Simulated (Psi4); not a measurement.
Single-point calculation, with input and output: BNH₄

System: BNH₄.
Method: PBE0/def2-SVP, RKS (Psi4 1.11).

The geometry comes from this level: PBE0-D4/def2-TZVP.

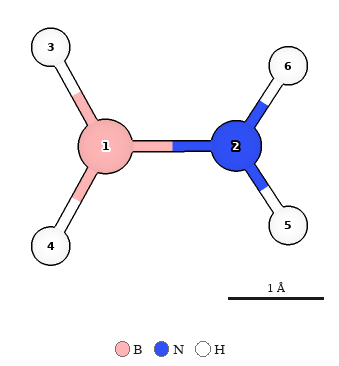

*The structure (ball-and-stick view, seen on its broad side; atoms are numbered from 1 in the order of the input).*

Bond lengths as drawn: B–H 1.20 Å, B–N 1.38 Å and H–N 1.01 Å.

The input (bh4n.inp)
```
memory 1600 mb

molecule m {
  B     -0.128200    -0.679600    -0.025600
  N      0.146100     0.677400     0.010800
  H      0.225800    -1.368000     0.887500
  H     -0.712000    -1.128700    -0.969200
  H     -0.121600     1.313700    -0.720800
  H      0.632000     1.121400     0.771300
  symmetry c1
}

set basis def2-SVP
set scf_type df
set guess sad

e_tot = energy("pbe0")
```

Run on 1 thread of Intel Xeon (Granite Rapids), 16 GiB of memory available, shared host.

Launch command:
```bash
psi4 -i bh4n.inp -o bh4n.out -n 1
```

What the program printed
```
Psi4 1.11 release

   => Loading Basis Set <=

    Name: DEF2-SVP
    Role: ORBITAL
    Keyword: BASIS

         ---------------------------------------------------------
                                   SCF
                              RKS Reference
                        1 Threads,   1525 MiB Core
         ---------------------------------------------------------

  ==> Geometry <==

    Molecular point group: c1
    Full point group: C1

    Geometry (in Angstrom), charge = 0, multiplicity = 1:

       Center              X                  Y                   Z               Mass
    ------------   -----------------  -----------------  -----------------  -----------------
         B           -0.150884644032    -0.746453663855    -0.020020501748    11.009305360000
         N            0.123415355968     0.610546336145     0.016379498252    14.003074004430
         H            0.203115355968    -1.434853663855     0.893079498252     1.007825032230
         H           -0.734684644032    -1.195553663855    -0.963620501748     1.007825032230
         H           -0.144284644032     1.246846336145    -0.715220501748     1.007825032230
         H            0.609315355968     1.054546336145     0.776879498252     1.007825032230

  Running in c1 symmetry.

  Rotational constants: A =      4.63645  B =      0.92433  C =      0.77069 [cm^-1]
  Rotational constants: A = 138997.27363  B =  27710.84607  C =  23104.64580 [MHz]
  Nuclear repulsion =   32.316093047941223

  Charge       = 0
  Multiplicity = 1
  Electrons    = 16
  Nalpha       = 8
  Nbeta        = 8

  ==> Algorithm <==

  SCF Algorithm Type is DF.
  DIIS enabled.
  MOM disabled.
  Fractional occupation disabled.
  Guess Type is SAD.
  Energy threshold   = 1.00e-06
  Density threshold  = 1.00e-06
  Integral threshold = 1.00e-12

  ==> Primary Basis <==

  Basis Set: DEF2-SVP
    Blend: DEF2-SVP
    Number of shells: 24
    Number of basis functions: 48
    Number of Cartesian functions: 50
    Spherical Harmonics?: true
    Max angular momentum: 2

  ==> DFT Potential <==

   => LibXC <=

    Version 7.1.2

   => Composite Functional: PBE0 <=

    PBE0 Hyb-GGA Exchange-Correlation Functional

    Deriv               =              1
    GGA                 =           TRUE
    Meta                =          FALSE

    Exchange Hybrid     =           TRUE
    MP2 Hybrid          =          FALSE

   => Exchange Functionals <=

    0.7500   Perdew, Burke & Ernzerhof

   => Exact (HF) Exchange <=

    0.2500               HF

   => Correlation Functionals <=

    1.0000   Perdew, Burke & Ernzerhof

   => LibXC Density Thresholds  <==

    XC_HYB_GGA_XC_PBEH:  1.00E-15

   => Molecular Quadrature <=

    Radial Scheme          =       TREUTLER
    Pruning Scheme         =           NONE
    Nuclear Scheme         =       TREUTLER

    Blocking Scheme        =         OCTREE
    BS radius alpha        =              1
    Pruning alpha          =              1
    Radial Points          =             75
    Spherical Points       =            302
    Total Points           =         130715
    Total Blocks           =           1045
    Max Points             =            256
    Max Functions          =             48
    Weights Tolerance      =       1.00E-15

   => Loading Basis Set <=

    Name: (DEF2-SVP AUX)
    Role: JKFIT
    Keyword: DF_BASIS_SCF

  ==> Integral Setup <==

  DFHelper Memory: AOs need 0.005 GiB; user supplied 0.944 GiB.
  SCF_SUBTYPE=INCORE selected. In-core MEM_DF algorithm will be used.
  Using in-core AOs.

  ==> MemDFJK: Density-Fitted J/K Matrices <==

    J tasked:                   Yes
    K tasked:                   Yes
    wK tasked:                   No
    Memory [MiB]:               966
    Algorithm:                 Core
    Schwarz Cutoff:           1E-12
    Mask sparsity (%):       0.0000
    Fitting Condition:        1E-10

   => Auxiliary Basis Set <=

  Basis Set: (DEF2-SVP AUX)
    Blend: DEF2-UNIVERSAL-JKFIT
    Number of shells: 74
    Number of basis functions: 224
    Number of Cartesian functions: 262
    Spherical Harmonics?: true
    Max angular momentum: 4

  Cached 100.0% of DFT collocation blocks in 0.174 [GiB].

  Minimum eigenvalue in the overlap matrix is 1.6155327824E-02.
  Reciprocal condition number of the overlap matrix is 3.2268612268E-03.
    Using symmetric orthogonalization.

  ==> Pre-Iterations <==

  SCF Guess: Superposition of Atomic Densities via on-the-fly atomic UHF (no occupation information).

   -------------------------
    Irrep   Nso     Nmo
   -------------------------
     A         48      48
   -------------------------
    Total      48      48
   -------------------------

  ==> Iterations <==

                           Total Energy        Delta E     RMS |[F,P]|

   @DF-RKS iter SAD:   -81.31619212383973   -8.13162e+01   0.00000e+00
   @DF-RKS iter   1:   -81.68504278331272   -3.68851e-01   1.29497e-02 ADIIS/DIIS
   @DF-RKS iter   2:   -81.57083581079584    1.14207e-01   1.63884e-02 ADIIS/DIIS
   @DF-RKS iter   3:   -81.86426769401680   -2.93432e-01   1.97745e-03 ADIIS/DIIS
   @DF-RKS iter   4:   -81.86952666454677   -5.25897e-03   3.69154e-04 ADIIS/DIIS
   @DF-RKS iter   5:   -81.86971207363023   -1.85409e-04   3.50288e-05 DIIS
   @DF-RKS iter   6:   -81.86971402594209   -1.95231e-06   2.82955e-06 DIIS
   @DF-RKS iter   7:   -81.86971403691359   -1.09715e-08   2.29488e-07 DIIS
  Energy and wave function converged.

  ==> Post-Iterations <==

   Electrons on quadrature grid:
      Ntotal   =   16.0000029630 ; deviation = 2.963e-06

    Orbital Energies [Eh]
    ---------------------

    Doubly Occupied:

       1A    -14.395120     2A     -6.769946     3A     -0.883549
       4A     -0.537152     5A     -0.527994     6A     -0.398658
       7A     -0.323646     8A     -0.314956

    Virtual:

       9A      0.020906    10A      0.069507    11A      0.122725
      12A      0.179020    13A      0.199538    14A      0.224672
      15A      0.241262    16A      0.318112    17A      0.350563
      18A      0.528989    19A      0.586221    20A      0.625767
      21A      0.699085    22A      0.774358    23A      0.798509
      24A      0.820902    25A      0.926272    26A      0.949793
      27A      1.051938    28A      1.066604    29A      1.272394
      30A      1.350905    31A      1.378508    32A      1.499524
      33A      1.699281    34A      1.724244    35A      1.800872
      36A      1.883808    37A      1.897946    38A      1.902101
      39A      2.175580    40A      2.221181    41A      2.266350
      42A      2.614473    43A      2.624344    44A      2.631605
      45A      2.697737    46A      2.954555    47A      3.192978
      48A      3.443566

    Final Occupation by Irrep:
              A
    DOCC [     8 ]
    NA   [     8 ]
    NB   [     8 ]

  @DF-RKS Final Energy:   -81.86971403691359

   => Energetics <=

    Nuclear Repulsion Energy =             32.3160930479412229
    One-Electron Energy =                -173.3702221227038365
    Two-Electron Energy =                  68.5622501810323541
    DFT Exchange-Correlation Energy =      -9.3778351431833311
    Empirical Dispersion Energy =           0.0000000000000000
    VV10 Nonlocal Energy =                  0.0000000000000000
    Total Energy =                        -81.8697140369135923

Computation Completed

Properties will be evaluated at   0.000000,   0.000000,   0.000000 [a0]

Properties computed using the SCF density matrix

 Multipole Moments:

 ------------------------------------------------------------------------------------
     Multipole            Electronic (a.u.)      Nuclear  (a.u.)        Total (a.u.)
 ------------------------------------------------------------------------------------

 L = 1.  Multiply by 2.5417464519 to convert [e a0] to [Debye]
 Dipole X            :          0.0906911            0.0811556            0.1718467
 Dipole Y            :          0.4490745            0.4016450            0.8507195
 Dipole Z            :          0.0120698            0.0107185            0.0227883
 Magnitude           :                                                    0.8682017

 ------------------------------------------------------------------------------------

	total time  =          2 seconds =       0.03 minutes

    Psi4 run time: 0:00:01.87
```

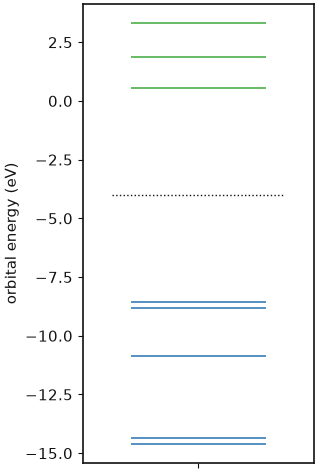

*Orbital energies near the frontier; the dotted line parts filled from empty levels, and levels within 0.02 eV of each other stand side by side.*

Highest filled −8.57 eV, lowest empty 0.57 eV, 9.14 eV apart.

Results in brief

| quantity | value |
| --- | --- |
| outcome | converged |
| total energy | −81.869714 hartree |
| basis functions | 48 |
| HOMO | −8.57 eV |
| LUMO | 0.57 eV |
| dipole moment | 2.21 D |
| wall time | 2.6 s |
| peak memory | 0.38 GiB |
